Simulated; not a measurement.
## Scatterers in a Nb chain started as a zigzag

Wanted: T(E), conductance and thermopower of the chain with each of a few defects.

Calculated with an electronic-structure code; DFT RPBE, plane waves, PAW; relaxation of a chain's period, in the first sound run; inputs show where later runs differ.

## 1. The starting structure

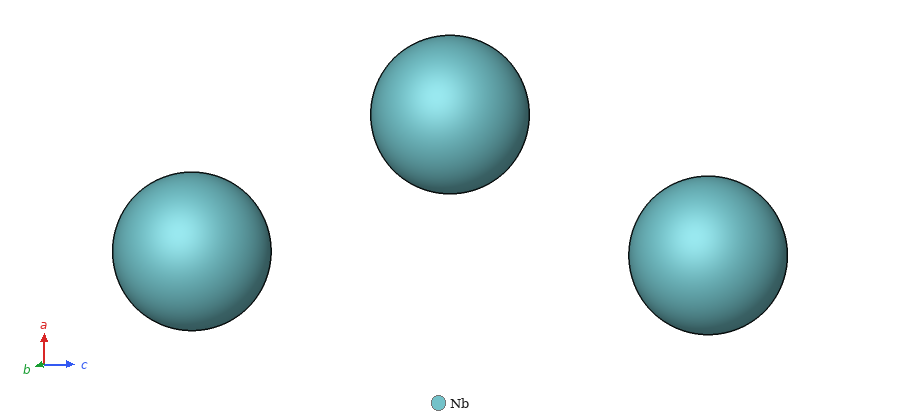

The starting structure, seen from the side, with the c axis across the page (niobium teal). Some periodic images of atoms are drawn too.

The cell holds 2 atoms: 2 Nb. Cell: a = 9.000 Å, b = 7.500 Å, c = 5.503 Å, α = 90.0°, β = 90.0°, γ = 90.0°. Vacuum lies along a and b. The structure's axis is c.

As a file:

```cif
data_structure
_symmetry_space_group_name_H-M 'P 1'
_symmetry_Int_Tables_number 1
_cell_length_a 9.0000
_cell_length_b 7.5000
_cell_length_c 5.5025
_cell_angle_alpha 90.000
_cell_angle_beta 90.000
_cell_angle_gamma 90.000
_cell_volume 371.42
loop_
_atom_site_label
_atom_site_type_symbol
_atom_site_fract_x
_atom_site_fract_y
_atom_site_fract_z
_atom_site_occupancy
Nb1 Nb 0.41873 0.50000 0.00000 1
Nb2 Nb 0.58127 0.50000 0.50000 1
```

## 2. The relaxed wire

Band widths follow the bond lengths, so the chain is relaxed first. The atoms and the third cell vector are free; the box across stays fixed as vacuum. Moments are seeded so that a magnetic state can form if it lies lower. A Fermi-Dirac smearing is set since the result may be a metal. The pressure printed is a third of the stress's trace over the whole box, vacuum included; only the stress along the axis is relaxed.

File input.yaml:

```yaml
crystal:
  lattice:
    - [9.0, 0.0, 0.0]
    - [0.0, 7.5, 0.0]
    - [0.0, 0.0, 5.5025293987]
  atoms:
    - { symbol: Nb, position: [0.418729256, 0.5, 0.0], spin: 2.0 }
    - { symbol: Nb, position: [0.581270744, 0.5, 0.5], spin: 2.0 }
magnetization:
  spin_polarized: true
kpoints:
  mp_grid: { grid: [1, 1, 15] }
scf:
  occupations: { method: fermi_dirac, width: 0.05 }
hamiltonian:
  xc: rpbe
relax:
  cell: { fix: [a, b, alpha, beta, gamma] }
  max_steps: 60
```

Started as:

```
$ dft run input.yaml --threads 4 --pin off --max-ram 8192MiB --backend cpu --events-out ev --progress --plain --runs-dir out
```

Numbers of over 12 decimals in the logs are rounded to 6 here.

What it wrote:

```text
Engine: dft, x86_64-unknown-linux-gnu
Pseudopotentials: kind: paw
Pseudopotential: Nb, paw, valence charge 13, recommended cutoff 420 eV (normal), Nb.paw
Functional definition: RPBE
  parameter kappa = 0.804
  parameter beta = 0.066725
  exchange = rpbe_x(kappa = kappa, mu = beta*pi^2/3)
  correlation = pbe_c(beta = beta)
Crystal: 2 atoms, lattice volume = 371.421 Å³
Basis set: ecut = 420 eV, 7301 PW (Γ), exchange–correlation on 128×108×80 points (8 copies of the dense FFT grid, shifted against one another)
Bands: 19, of which v1, the nominal top of the filled ones, is band 13 counted from 1 (12 counted from 0)
Symmetry: 8 space group operations
Space group: Pmma (ITA 51), of the structure as read, at distance tolerance 7.2e-5 Å
Magnetic group: BNS 51.289 (UNI 387), of the structure as read, at distance tolerance 7.2e-5 Å
k-points: 8 of 15
Non-local potential: Nb, projectors of the file, l = 0: 3, l = 1: 2, l = 2: 2, l = 3: 1
PAW form: soft (Blöchl's): semilocal exchange-correlation on the pseudo side does not see the compensation charge
PAW frozen core: Nb, regenerated for the run's functional, and the local potential with it (the file was generated under x = pbe(κ = 0.804, μ = 0.219515), c = pbe(β = 0.066725))
PAW one-centre angular grid: Nb, 590 points (default); XC on 64 Gauss nodes
Initial density: superposition of atomic densities (neutral atoms: chi_scale 0, normalization atom)
Starting moments: Σ|m| = 4 μB on 2 of 2 sites
Initial wavefunctions: pseudopotential atomic-orbital guess
Functional: x = rpbe, c = pbe(β = 0.066725)
SCF iter   1: F=—  HF=-9108.266625 eV  |F-HF|=—  |Δ(HF+E_count)|=         —  Δρ=1.06e-2 (↑1.00e-2 ↓1.06e-2)  dr2=2.62e0  dr2_m=8.95e-2  M=5.031 μB ∫|m|=5.031 μB  β_m=0.30  ethr=3.10e-3  ⟨swp⟩=5.8  Hψ=1386  notcnv=0
Mixer restart at iter 1: flushing history
preconditioner: auto → LDOS  [metal: Δε(μ)=0.020 eV  Ē_g=1.724 eV  σ=0.050 eV  W_gap=0.10  n_scr=34 (ndim 8)  ℏωp=6.1 eV  f_vac=0.585  D(μ)=9.41/eV (n_scr^D=56)]
spin=Collinear: LDOS preconditioning applied to the charge; magnetization (m = ρ↑ − ρ↓) channel mixes plain (no charge-response kernel on spin).
SCF iter   2: F=—  HF=-9108.076353 eV  |F-HF|=—  |Δ(HF+E_count)|=   1.90e-1  Δρ=8.29e-3 (↑7.14e-3 ↓8.29e-3)  dr2=1.11e0  dr2_m=8.37e-2  M=5.367 μB ∫|m|=5.367 μB  β_m=0.57  ethr=3.10e-3  ⟨swp⟩=2.5  Hψ=598  notcnv=0
SCF iter   3: F=—  HF=-9108.247546 eV  |F-HF|=—  |Δ(HF+E_count)|=   1.71e-1  Δρ=6.39e-3 (↑6.39e-3 ↓4.98e-3)  dr2=7.53e-2  dr2_m=8.38e-2  M=6.422 μB ∫|m|=6.422 μB  β_m=0.78  ethr=3.10e-3  ⟨swp⟩=2.4  Hψ=514  notcnv=0
SCF iter   4: F=—  HF=-9108.725169 eV  |F-HF|=—  |Δ(HF+E_count)|=         —  Δρ=4.19e-3 (↑4.02e-3 ↓4.19e-3)  dr2=6.63e-2  dr2_m=4.55e-2  M=7.352 μB ∫|m|=7.352 μB  β_m=0.78  ethr=2.90e-4  ⟨swp⟩=2.6  Hψ=743  notcnv=0
Mixer restart at iter 4: flushing history
SCF iter   5: F=—  HF=-9108.725734 eV  |F-HF|=—  |Δ(HF+E_count)|=   5.65e-4  Δρ=1.33e-3 (↑1.25e-3 ↓1.33e-3)  dr2=5.26e-3  dr2_m=4.34e-3  M=7.414 μB ∫|m|=7.414 μB  β_m=0.89  ethr=2.55e-4  ⟨swp⟩=2.9  Hψ=595  notcnv=0
SCF iter   6: F=—  HF=-9108.736930 eV  |F-HF|=—  |Δ(HF+E_count)|=   1.12e-2  Δρ=7.41e-4 (↑7.15e-4 ↓7.41e-4)  dr2=3.63e-3  dr2_m=1.30e-3  M=7.528 μB ∫|m|=7.528 μB  β_m=0.87  ethr=2.02e-5  ⟨swp⟩=2.0  Hψ=582  notcnv=0  defer=2
SCF iter   7: F=—  HF=-9108.736958 eV  |F-HF|=—  |Δ(HF+E_count)|=   2.85e-5  Δρ=2.19e-4 (↑2.19e-4 ↓1.79e-4)  dr2=1.53e-4  dr2_m=9.06e-5  M=7.562 μB ∫|m|=7.562 μB  β_m=0.94  ethr=1.39e-5  ⟨swp⟩=2.1  Hψ=550  notcnv=0  defer=2
SCF iter   8: F=—  HF=-9108.737267 eV  |F-HF|=—  |Δ(HF+E_count)|=   3.08e-4  Δρ=9.88e-5 (↑9.88e-5 ↓5.39e-5)  dr2=3.89e-5  dr2_m=1.11e-5  M=7.585 μB ∫|m|=7.585 μB  β_m=0.97  ethr=5.87e-7  ⟨swp⟩=2.0  Hψ=602  notcnv=0  defer=2
SCF iter   9: F=—  HF=-9108.737307 eV  |F-HF|=—  |Δ(HF+E_count)|=   4.05e-5  Δρ=4.33e-5 (↑4.33e-5 ↓3.42e-5)  dr2=5.72e-6  dr2_m=3.60e-6  M=7.596 μB ∫|m|=7.596 μB  β_m=0.98  ethr=1.50e-7  ⟨swp⟩=2.0  Hψ=562  notcnv=0  defer=2
SCF iter  10: F=—  HF=-9108.737314 eV  |F-HF|=—  |Δ(HF+E_count)|=   7.30e-6  Δρ=1.11e-5 (↑1.11e-5 ↓4.24e-6)  dr2=4.90e-7  dr2_m=1.02e-7  M=7.599 μB ∫|m|=7.599 μB  β_m=0.99  ethr=2.20e-8  ⟨swp⟩=2.1  Hψ=555  notcnv=0  defer=2
SCF iter  11: F=—  HF=-9108.737314 eV  |F-HF|=—  |Δ(HF+E_count)|=   8.72e-8  Δρ=2.75e-6 (↑2.75e-6 ↓1.20e-6)  dr2=3.56e-8  dr2_m=4.80e-9  M=7.599 μB ∫|m|=7.599 μB  β_m=0.99  ethr=1.88e-9  ⟨swp⟩=2.8  Hψ=515  notcnv=0  defer=2
SCF iter  12: F=-9108.737314 eV  HF=-9108.737314 eV  |F-HF|=1.20e-7  |Δ(HF+E_count)|=   4.69e-8  Δρ=6.19e-7 (↑6.19e-7 ↓3.12e-7)  dr2=2.06e-9  dr2_m=2.61e-10  M=7.600 μB ∫|m|=7.600 μB  ethr=1.37e-10  ⟨swp⟩=1.9  Hψ=1056  notcnv=0
SCF 1 converged in 12 iterations: F = -9108.737314 eV  dr2 = 2.06e-9
  greatest PAW one-centre occupation: 0.998 electrons in one spin orbital (limit 2), on the Nb atom at site 1 (counted from 0), in its partial waves of l = 0
relax step   1: F+E_penalty+E_count = -9108.73731411 eV  Δ(F+E_penalty+E_count) = +0.000e0 eV  max|allowed force component| = 1.034e0 eV/Å  Δτ_max = 0.0000 Å  P = -1.052 GPa  Ω = 371.421 Å³  fix = [a, b, alpha, beta, gamma]  reactions: a -0.749, b -0.231 GPa  (12 SCF iters, dr2 threshold 1.00e-7 eV, accepted)
Crystal: 2 atoms, lattice volume = 363.683 Å³
Basis set: ecut = 420 eV, 7125 PW (Γ), exchange–correlation on 128×108×80 points (8 copies of the dense FFT grid, shifted against one another)
Initial density: handed on by an earlier stage of this run
Starting moments: Σ|m| = 4 μB on 2 of 2 sites; this step starts from the density that it was given
Initial wavefunctions: those handed on with the density
iter 1 solved again at ethr=6.71e-4 eV; its pass at ethr=3.10e-3 eV (dr2=1.74e-1 eV) is discarded
SCF iter   1: F=—  HF=-9108.702198 eV  |F-HF|=—  |Δ(HF+E_count)|=         —  Δρ=8.10e-3 (↑8.10e-3 ↓7.78e-3)  dr2=1.76e-1  dr2_m=1.76e-1  M=7.324 μB ∫|m|=7.324 μB  β_m=0.30  ethr=6.71e-4  ⟨swp⟩=1.0  Hψ=1874  notcnv=0
preconditioner: auto → LDOS  [metal: Δε(μ)=0.068 eV  Ē_g=2.462 eV  σ=0.050 eV  W_gap=0.31  n_scr=34 (ndim 8)  ℏωp=6.2 eV  f_vac=0.629  D(μ)=4.22/eV (n_scr^D=20)]
spin=Collinear: LDOS preconditioning applied to the charge; magnetization (m = ρ↑ − ρ↓) channel mixes plain (no charge-response kernel on spin).
SCF iter   2: F=—  HF=-9108.836296 eV  |F-HF|=—  |Δ(HF+E_count)|=   1.34e-1  Δρ=5.91e-3 (↑5.91e-3 ↓5.59e-3)  dr2=7.28e-2  dr2_m=9.63e-2  M=7.359 μB ∫|m|=7.359 μB  β_m=0.62  ethr=6.71e-4  ⟨swp⟩=2.9  Hψ=501  notcnv=0
[...]
relax step  13: F+E_penalty+E_count = -9113.12564652 eV  Δ(F+E_penalty+E_count) = -4.800e-2 eV  max|allowed force component| = 5.776e-1 eV/Å  Δτ_max = 0.0043 Å  P = +0.013 GPa  Ω = 196.261 Å³  energy of the carried Pulay correction = +4.613e-3 eV  fix = [a, b, alpha, beta, gamma]  reactions: a +0.910, b -0.357 GPa  (11 SCF iters, dr2 threshold 2.00e-7 eV, accepted)
relax step  14: F+E_penalty+E_count = -9113.14140171 eV  Δ(F+E_penalty+E_count) = -1.576e-2 eV  max|allowed force component| = 3.499e-1 eV/Å  Δτ_max = 0.0372 Å  P = -0.340 GPa  Ω = 192.117 Å³  energy of the carried Pulay correction = +4.756e-3 eV  fix = [a, b, alpha, beta, gamma]  reactions: a -0.445, b -0.386 GPa  (11 SCF iters, dr2 threshold 2.00e-7 eV, accepted)
relax step  15: F+E_penalty+E_count = -9113.14560812 eV  Δ(F+E_penalty+E_count) = -4.206e-3 eV  max|allowed force component| = 3.406e-3 eV/Å  Δτ_max = 0.0122 Å  P = -0.074 GPa  Ω = 192.398 Å³  energy of the carried Pulay correction = +4.746e-3 eV  fix = [a, b, alpha, beta, gamma]  reactions: a +0.092, b -0.382 GPa  (11 SCF iters, dr2 threshold 2.00e-7 eV, accepted)
relax step  16: F+E_penalty+E_count = -9113.14558918 eV  Δ(F+E_penalty+E_count) = +1.894e-5 eV  max|allowed force component| = 4.379e-3 eV/Å  Δτ_max = 0.0013 Å  P = -0.118 GPa  Ω = 192.876 Å³  energy of the carried Pulay correction = +4.729e-3 eV  fix = [a, b, alpha, beta, gamma]  (7 SCF iters, dr2 threshold 1.09e-8 eV, rejected (line search))
relax step  17: F+E_penalty+E_count = -9113.14564704 eV  Δ(F+E_penalty+E_count) = -3.892e-5 eV  max|allowed force component| = 8.970e-5 eV/Å  Δτ_max = 0.0005 Å  P = -0.099 GPa  Ω = 192.628 Å³  energy of the carried Pulay correction = +4.738e-3 eV  fix = [a, b, alpha, beta, gamma]  reactions: a +0.083, b -0.380 GPa  (10 SCF iters, accepted)
Basis set: ecut = 420 eV, 3771 PW (Γ), exchange–correlation on 128×108×40 points (8 copies of the dense FFT grid, shifted against one another)
Initial wavefunctions: pseudopotential atomic-orbital guess (no wavefunctions were taken with the density)
iter 1 solved again at ethr=2.92e-7 eV; its pass at ethr=3.10e-3 eV (dr2=7.60e-5 eV) is discarded
SCF iter   1: F=—  HF=-9113.144414 eV  |F-HF|=—  |Δ(HF+E_count)|=         —  Δρ=7.17e-5 (↑7.17e-5 ↓7.17e-5)  dr2=6.08e-6  dr2_m=3.17e-14  M=0.000 μB ∫|m|=0.000 μB  β_m=0.65  ethr=2.92e-7  ⟨swp⟩=3.9  Hψ=2376  notcnv=0
preconditioner: auto → Resta (q_TF=auto, 1.954 Å⁻¹)  ε∞=7.8  [insulator: Δε(μ)=0.140 eV  Ē_g=3.241 eV  σ=0.050 eV  W_gap=0.60  n_scr=20 (ndim 8)  ℏωp=8.5 eV  f_vac=0.573  D(μ)=1.78/eV (n_scr^D=8)  ε∞_Penn≈7.8  vacuum switching on, ρ_ref=7.6e-4 e/Å³]
spin=Collinear: Resta preconditioning applied to the charge; magnetization (m = ρ↑ − ρ↓) channel mixes plain (no charge-response kernel on spin).
SCF iter   2: F=—  HF=-9113.144423 eV  |F-HF|=—  |Δ(HF+E_count)|=   9.13e-6  Δρ=2.65e-5 (↑2.65e-5 ↓2.65e-5)  dr2=7.71e-7  dr2_m=1.47e-14  M=0.000 μB ∫|m|=0.000 μB  β_m=0.58  ethr=2.34e-8  ⟨swp⟩=3.0  Hψ=544  notcnv=0
SCF iter   3: F=—  HF=-9113.144425 eV  |F-HF|=—  |Δ(HF+E_count)|=   2.12e-6  Δρ=9.82e-6 (↑9.82e-6 ↓9.82e-6)  dr2=2.13e-7  dr2_m=1.00e-14  M=0.000 μB ∫|m|=0.000 μB  β_m=0.79  ethr=2.96e-9  ⟨swp⟩=2.4  Hψ=426  notcnv=0
SCF iter   4: F=—  HF=-9113.144426 eV  |F-HF|=—  |Δ(HF+E_count)|=   4.03e-7  Δρ=2.63e-6 (↑2.63e-6 ↓2.63e-6)  dr2=3.73e-8  dr2_m=2.32e-15  M=0.000 μB ∫|m|=0.000 μB  β_m=0.89  ethr=8.19e-10  ⟨swp⟩=2.0  Hψ=384  notcnv=0
SCF iter   5: F=—  HF=-9113.144426 eV  |F-HF|=—  |Δ(HF+E_count)|=   2.63e-8  Δρ=3.58e-7 (↑3.58e-7 ↓3.57e-7)  dr2=1.20e-9  dr2_m=1.31e-15  M=0.000 μB ∫|m|=0.000 μB  β_m=0.95  ethr=1.43e-10  ⟨swp⟩=2.6  Hψ=462  notcnv=0
SCF iter   6: F=—  HF=-9113.144426 eV  |F-HF|=—  |Δ(HF+E_count)|=   8.64e-9  Δρ=9.76e-8 (↑9.76e-8 ↓9.72e-8)  dr2=2.63e-10  dr2_m=2.90e-16  M=0.000 μB ∫|m|=0.000 μB  β_m=0.97  ethr=4.61e-12  ⟨swp⟩=2.3  Hψ=460  notcnv=0
SCF iter   7: F=—  HF=-9113.144426 eV  |F-HF|=—  |Δ(HF+E_count)|=  2.02e-10  Δρ=3.36e-8 (↑3.36e-8 ↓3.33e-8)  dr2=2.48e-11  dr2_m=1.21e-16  M=0.000 μB ∫|m|=0.000 μB  β_m=0.99  ethr=1.01e-12  ⟨swp⟩=2.1  Hψ=380  notcnv=0
SCF iter   8: F=-9113.144426 eV  HF=-9113.144426 eV  |F-HF|=0.00e0  |Δ(HF+E_count)|=  4.00e-11  Δρ=1.13e-8 (↑1.13e-8 ↓1.12e-8)  dr2=2.36e-12  dr2_m=3.06e-17  M=0.000 μB ∫|m|=0.000 μB  ethr=1.00e-12  ⟨swp⟩=4.9  Hψ=1257  notcnv=0
the starting moments were not kept: the SCF closed with an absolute magnetisation of 4.8e-8 μB, where they sum to 4 μB in size (2 sites). That is at most 0.1 of that sum. Measured as dr2_m measures the in/out step, that magnetisation stands 1.5e-16 eV from none, at or under the dr2_threshold of 2.0e-11 eV: it is no larger than a step whose dr2_m would equal this threshold.
SCF 18 converged in 8 iterations: F = -9113.144426 eV  dr2 = 2.36e-12
relax step  18: F+E_penalty+E_count = -9113.14442581 eV  Δ(F+E_penalty+E_count) = +1.221e-3 eV  max|allowed force component| = 8.761e-4 eV/Å  Δτ_max = 0.0000 Å  P = -0.101 GPa  Ω = 192.628 Å³  fix = [a, b, alpha, beta, gamma]  reactions: a +0.083, b -0.383 GPa  stress off target by 2.48e-3 GPa on what of the cell is left free  SCF on the basis re-selected at this cell (its energy is not comparable with the rows above)  (8 SCF iters)
basis re-selected at this cell: Δ(F+E_penalty+E_count) = +1.221e-3 eV, ΔP = -0.002 GPa vs the last step (what re-selecting the basis moved, of the pressure what is left beyond the Pulay correction that the steps carried, after the strain that the cell walked since its last selection, with what the two solves' SCF thresholds leave and, on support functions, any second-order correction that the steps lacked; it is no measure of the basis error at this ecutwfc). The dense FFT grid was sized anew with the basis: this SCF ran on 64×54×20 points, the steps before it on 64×54×40, so part of this shift can come from that change (see relax.cell in the input reference). [rest of the remark cut]
SCF converged after 8 iterations
Magnetization: 0.0000 μB (13.0000 up, 13.0000 down)
Absolute magnetization: 0.0000 μB (∫|ρ↑−ρ↓|, with the PAW one-centre terms)
Spin contamination: 0.0000 ħ² per cell (⟨S²⟩ above its minimum at these occupations)
Per-site moments (μB) at R_I (Å): [(-5.562813384948389e-9, 0.996362), (-5.562813347726054e-9, 0.996362)]
Free energy (F): -9113.144426 eV
Harris-Foulkes:  -9113.144426 eV  (|F-HF|=0.00e0)
Internal energy: -9113.128949 eV  (E = F + TS)
E sigma→0 (E₀):  -9113.136687 eV
Entropy (-TS):   -0.015477 eV (-7.738 meV/atom)
Fermi energy:    0.852541 eV
--- Per-component energies (eV) ---
  E_band       = -581.470743
  E_kinetic    = 789.251805
  E_local      = -5733.606795  (includes V_loc(G=0)·N_el)
  E_nonlocal   = 246.193930
  E_hartree    = 2376.487479
  E_xc         = -347.168728
  E_vxc        = -419.518832  (∫ρ·V_xc dr)
  E_paw        = -6162.424608  (= ΣΔE_a)
  E_vpaw       = -216.765751  (= ΣTr[D̂ρ^β])
  E_aug_tail   = 0.000015  (compensation charges beyond the density's cutoff)
  E_ewald      = -281.690190
  E_core_change = -0.171857  (= ΣΔE_core)
  E_smearing   = -0.015477  (= −TS)
  E_closure    = 0.000000  (closes the sum)
  Σ components = -9113.144426   (vs F -9113.144426, Δ=0.00e0)
--- Forces (eV/Å), atoms counted from 1 ---
  atom   1  Nb    -0.00087612     0.00000000     0.00000000
  atom   2  Nb     0.00087612     0.00000000     0.00000000
  max |Σ_I F_I| component: 0.00e0 eV/Å
--- Stress (GPa, compression-positive) ---
        0.083315       0.000000       0.000000
        0.000000      -0.382708       0.000000
        0.000000       0.000000      -0.002482
  P = ⅓ Tr σ = -0.1006 GPa (-1.006 kbar)
--- Relaxed structure (17 steps of the walk, 16 accepted, 1 SCFs on fresh bases) ---
  F+E_penalty+E_count = -9113.14442581 eV   max|allowed force component| = 8.761e-4 eV/Å   (the final SCF, on the basis selected at the relaxed cell)
  cell:  # Å, volume = 192.6280 Å³
    - [9.0, 0.0, 0.0]
    - [0.0, 7.5, 0.0]
    - [0.0, 0.0, 2.853748]
  atoms:
    - { symbol: Nb, position: [0.391726, 0.5, 0.0] }
    - { symbol: Nb, position: [0.608274, 0.5, 0.5] }
```

Elapsed: 34 s, on 4 threads of AMD EPYC 9R14 (Zen 4), shared host; peak memory 0.72 GiB; 1.9 min of CPU time.

Step by step:

```
step  energy less that of the first step (eV)  largest force component (eV/Å)  pressure (GPa)  volume (Å³)
   1                                   0.0000                          1.0341           -1.05       371.42
   2                                  -0.2978                          0.1131           -0.59       363.68
   3                                  -0.4575                          0.3984           -0.51       347.08
   4                                  -0.7180                          0.1494           -0.88       328.67
   5                                  -1.1462                          1.2910           -2.07       310.42
   6                                  -2.0024                          0.8274           -1.98       292.40
   7                                  -2.4007                          0.0865           -0.36       274.31
   8                                  -2.6756                          0.9337           -1.88       259.50
   9                                  -3.1296                          0.1602           -1.43       241.40
  10                                  -3.7420                          0.9152           -1.16       223.23
  11                                  -4.2578                          1.1676           -1.79       205.01
  12                                  -4.3403                          1.2429            1.47       187.23
  13                                  -4.3883                          0.5776            0.01       196.26
  14                                  -4.4041                          0.3499           -0.34       192.12
  15                                  -4.4083                          0.0034           -0.07       192.40
  16                                  -4.4083                          0.0044           -0.12       192.88
  17                                  -4.4083                          0.0001           -0.10       192.63
 18*                                  -4.4071                          0.0009           -0.10       192.63
```

Relaxation steps marked * repeat the geometry before them on a plane-wave basis chosen anew for their cell, so energy and pressure can jump there. Relaxation step 16 was tried and not accepted.

Forces are held to the 8 operations that the run works with; a distortion that breaks them can't arise in this run.

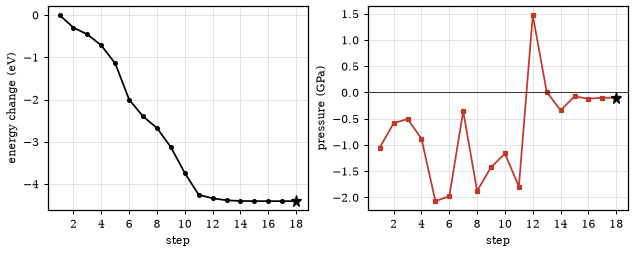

Energy and pressure along the relaxation. Stars mark steps on a basis chosen anew.

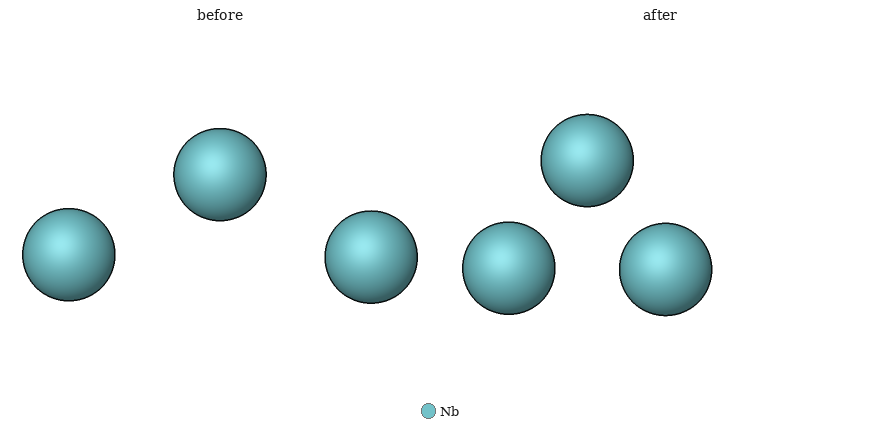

Before and after, at one scale.

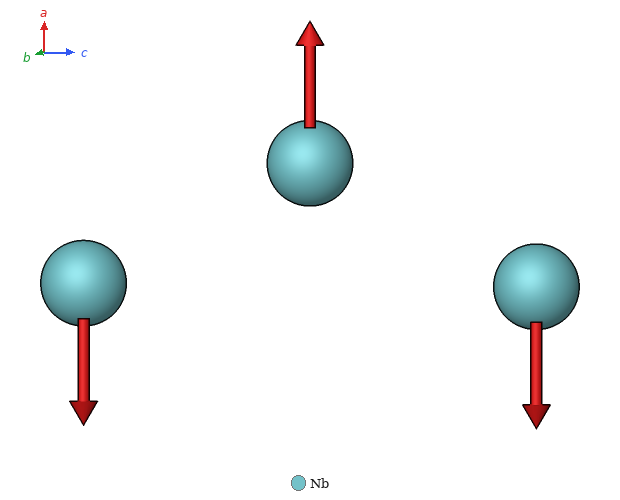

Displacements in the relaxation, exaggerated, measured against the changing cell; the longest in the cell stands for 0.24 Å. Some periodic images of atoms are drawn too.

| cell as run | before | after | change |
| --- | --- | --- | --- |
| c (Å) | 5.503 | 2.854 | -48.1 % |

The atoms that moved most (Å, along periodic axes as changes of fractional coordinates times the final cell, across vacuum about the mean position):

```
atom      dx     dy     dz  length
 Nb1  -0.243  0.000  0.000   0.243
 Nb2   0.243  0.000  0.000   0.243
```

The relaxed structure:

```cif
data_structure
_symmetry_space_group_name_H-M 'P 1'
_symmetry_Int_Tables_number 1
_cell_length_a 9.0000
_cell_length_b 7.5000
_cell_length_c 2.8537
_cell_angle_alpha 90.000
_cell_angle_beta 90.000
_cell_angle_gamma 90.000
_cell_volume 192.63
loop_
_atom_site_label
_atom_site_type_symbol
_atom_site_fract_x
_atom_site_fract_y
_atom_site_fract_z
_atom_site_occupancy
Nb1 Nb 0.39173 0.50000 0.00000 1
Nb2 Nb 0.60827 0.50000 0.50000 1
```

This step gave:

```
energy at zero smearing    : -9113.1367 eV
cell length along the wire : 2.854 Å
```

The cell's length comes to 2.854 Å with no moment. That is -48 % against the start, more than a small adjustment.

(Part 1 of 3 ends here.)

[Logs are printed without paths, hosts, clocks, repeated set-up lines and the standing remarks that a program may print on its own settings, such as how far it seeks lower states.]

[Hosts, paths, dates, database ids (printed as entryN), source tags and the programs' standing remarks are cut or masked in the printed files.]
